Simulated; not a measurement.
# Ba7AlTi7O24 (charge −1): single-point calculation (part 1 of 3)

Ba7AlTi7O24 (defect cell, 39 atoms in the cell, total charge −1), computed with DFT, r2SCAN, PAW, plane waves.

Figures and captions count atoms from 1; the log counts them from 0 in places.

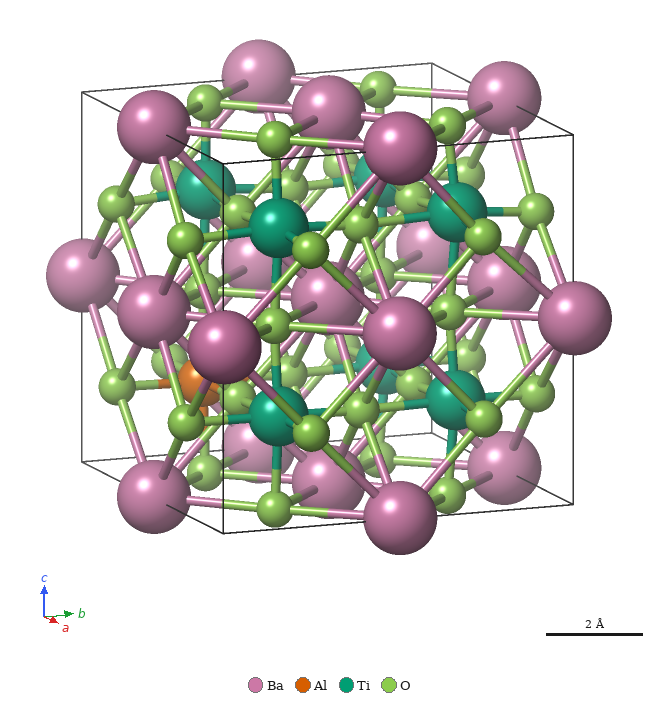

Fig. 1: The input geometry (ball-and-stick view of the cell of the calculation, seen slightly off an axis).

**Input**
```yaml
crystal:
  lattice:
    - [7.940420, 0.000000, 0.000000]
    - [0.000000, 7.940420, 0.000000]
    - [0.000000, 0.000000, 7.940420]
  atoms:
    - { symbol: Ba, position: [0.002583, 0.003327, 0.504291] }
    - { symbol: Ba, position: [0.002404, 0.504890, 0.002845] }
    - { symbol: Ba, position: [0.003085, 0.503083, 0.502343] }
    - { symbol: Ba, position: [0.504126, 0.003234, 0.002869] }
    - { symbol: Ba, position: [0.502285, 0.003867, 0.502348] }
    - { symbol: Ba, position: [0.502235, 0.503035, 0.003479] }
    - { symbol: Ba, position: [0.500127, 0.500990, 0.500255] }
    - { symbol: Al, position: [0.245622, 0.246526, 0.245996], spin: 0.286 }
    - { symbol: Ti, position: [0.251995, 0.252787, 0.765862] }
    - { symbol: Ti, position: [0.251960, 0.766257, 0.252277] }
    - { symbol: Ti, position: [0.254917, 0.760386, 0.759991] }
    - { symbol: Ti, position: [0.765505, 0.252790, 0.252310] }
    - { symbol: Ti, position: [0.759550, 0.255716, 0.759940] }
    - { symbol: Ti, position: [0.759671, 0.760520, 0.255073] }
    - { symbol: Ti, position: [0.762966, 0.763741, 0.763113] }
    - { symbol: O, position: [0.251340, 0.252138, 0.999762], spin: 0.286 }
    - { symbol: O, position: [0.246762, 0.247552, 0.491888], spin: 0.286 }
    - { symbol: O, position: [0.250482, 0.746399, 0.997166] }
    - { symbol: O, position: [0.246690, 0.749923, 0.494837] }
    - { symbol: O, position: [0.745572, 0.251265, 0.997170] }
    - { symbol: O, position: [0.749169, 0.247486, 0.494860] }
    - { symbol: O, position: [0.743467, 0.744243, 0.995410] }
    - { symbol: O, position: [0.747302, 0.748064, 0.492509] }
    - { symbol: O, position: [0.999473, 0.252159, 0.251679], spin: 0.286 }
    - { symbol: O, position: [0.996938, 0.251252, 0.745864] }
    - { symbol: O, position: [0.996962, 0.746457, 0.250660] }
    - { symbol: O, position: [0.995279, 0.744226, 0.743609] }
    - { symbol: O, position: [0.491676, 0.247750, 0.247111], spin: 0.286 }
    - { symbol: O, position: [0.494628, 0.247387, 0.749476] }
    - { symbol: O, position: [0.494696, 0.750078, 0.246682] }
    - { symbol: O, position: [0.492285, 0.748098, 0.747619] }
    - { symbol: O, position: [0.251375, 0.000238, 0.251690], spin: 0.286 }
    - { symbol: O, position: [0.250499, 0.997716, 0.745909] }
    - { symbol: O, position: [0.246823, 0.492514, 0.247043], spin: 0.286 }
    - { symbol: O, position: [0.246646, 0.495377, 0.749498] }
    - { symbol: O, position: [0.745597, 0.997771, 0.250681] }
    - { symbol: O, position: [0.743442, 0.996043, 0.743587] }
    - { symbol: O, position: [0.749316, 0.495464, 0.246688] }
    - { symbol: O, position: [0.747310, 0.493068, 0.747613] }
  symmetry: { detect: false }
kpoints:
  mp_grid: { grid: [1, 1, 1], shift: [0.25, 0.25, 0.25] }
hamiltonian:
  xc: r2scan
total_charge: -1
magnetization:
  spin_polarized: true
scf:
  occupations: { method: fermi_dirac, width: 0.01 }
output:
  forces: true
  eigenvalues: true
  populations: true
  charged_corrections: { epsilon: 300 }
  eigenstates: { kpoints: [[0.25, 0.25, 0.25]], e_range: [-6.0, 6.0], localisation: true }
  write_density: true
  write_potential: true
  elf: true
  volumetric_format: npy
```

Launched with:
```bash
dft run in.yaml --threads 12 --pin off --max-ram 22800MiB --runs-dir r --events-out ev --progress --plain
```

**The program's output**
```
Pseudopotentials: kind: paw
Functional definition: r2SCAN
  parameter k0 = 0.174
  parameter k1 = 0.065
  parameter a1 = 4.9479
  exchange = r2scan_x(k0 = k0, k1 = k1, a1 = a1)
  correlation = r2scan_c
Crystal: 39 atoms, lattice volume = 500.646 Å³
Basis set: ecut = 500 eV, 12797 PW (Γ), exchange–correlation on 240×240×240 points (64 copies of the dense FFT grid, shifted against one another)
Bands: 192, of which v1, the nominal top of the filled ones, is band 151 counted from 1 (150 counted from 0)
Symmetry: 1 space group operations
k-points: 1
Non-local potential: Ba, projectors of the file, l = 0: 3, l = 1: 2, l = 2: 2, l = 3: 2
Non-local potential: Al, projectors of the file, l = 0: 2, l = 1: 2, l = 2: 1
Non-local potential: Ti, projectors of the file, l = 0: 3, l = 1: 2, l = 2: 3, l = 3: 1
Non-local potential: O, projectors of the file, l = 0: 2, l = 1: 2, l = 2: 1
PAW form: soft (Blöchl's): semilocal exchange-correlation on the pseudo side does not see the compensation charge
PAW frozen core: Ba, regenerated for the run's functional (the file was generated under x = pbe(κ = 0.804, μ = 0.2195149727645171), c = pbe(β = 0.06672455060314922))
PAW frozen core: Al, regenerated for the run's functional (the file was generated under x = pbe(κ = 0.804, μ = 0.2195149727645171), c = pbe(β = 0.06672455060314922))
PAW frozen core: Ti, regenerated for the run's functional (the file was generated under x = pbe(κ = 0.804, μ = 0.2195149727645171), c = pbe(β = 0.06672455060314922))
PAW frozen core: O, regenerated for the run's functional (the file was generated under x = pbe(κ = 0.804, μ = 0.2195149727645171), c = pbe(β = 0.06672455060314922))
PAW one-centre angular grid: Ba, 302 points (default); XC on 160 Gauss nodes
PAW one-centre angular grid: Al, 302 points (default); XC on 160 Gauss nodes
PAW one-centre angular grid: Ti, 590 points (default); XC on 160 Gauss nodes
PAW one-centre angular grid: O, 302 points (default); XC on 160 Gauss nodes
Initial density: superposition of atomic densities (chi_scale 0.1, normalization cell, long waves kept (reshape's long-wave potential 0.21 eV rms))
Starting moments: Σ|m| = 2.002 μB on 7 of 39 sites
Initial wavefunctions: pseudopotential atomic-orbital guess
Functional: x = r2scan, c = r2scan; τ floored in thin density (d = 2e-4 eV/Å³)
```
